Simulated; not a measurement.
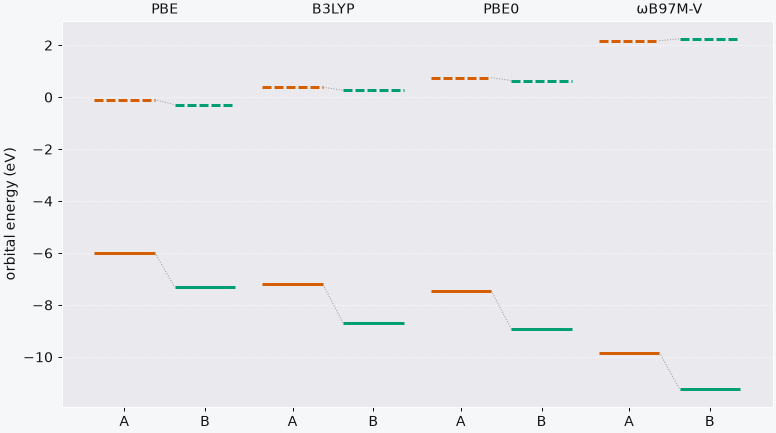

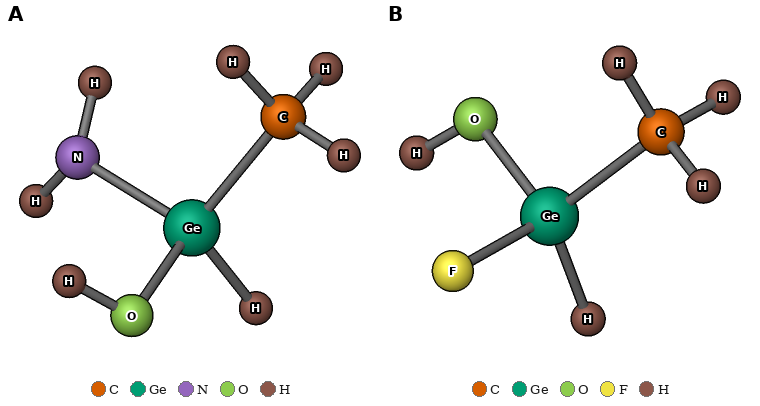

One change: A, CH₇GeNO (SMILES [CH3][Ge@H]([NH2])[OH]), becomes B, CH₅FGeO (SMILES [CH3][Ge@H]([OH])[F]). NH₂ on Ge is replaced by F. HOMO (solid) and LUMO (dashed) computed in def2-TZVPP at PBE0-D4/def2-TZVP geometries, both minima by their frequencies, gas phase. Empty levels above zero depend strongly on the basis.

> What does the change do to HOMO and LUMO?

PBE: the HOMO falls by 1.33 eV, the LUMO falls by 0.20 eV, and the separation goes from 5.90 to 7.02 eV. B3LYP: the HOMO falls by 1.49 eV, the LUMO falls by 0.12 eV, and the separation goes from 7.59 to 8.96 eV. PBE0: the HOMO falls by 1.48 eV, the LUMO falls by 0.11 eV, and the separation goes from 8.20 to 9.57 eV. ωB97M-V: the HOMO falls by 1.41 eV, the LUMO rises by 0.08 eV, and the separation goes from 12.01 to 13.49 eV.

> Do the functionals agree on the effect?

Not on every direction; the HOMO shift lies between −1.49 and −1.33 eV and the LUMO shift between −0.20 and 0.08 eV, while the separations themselves differ by up to 6.5 eV between functionals.
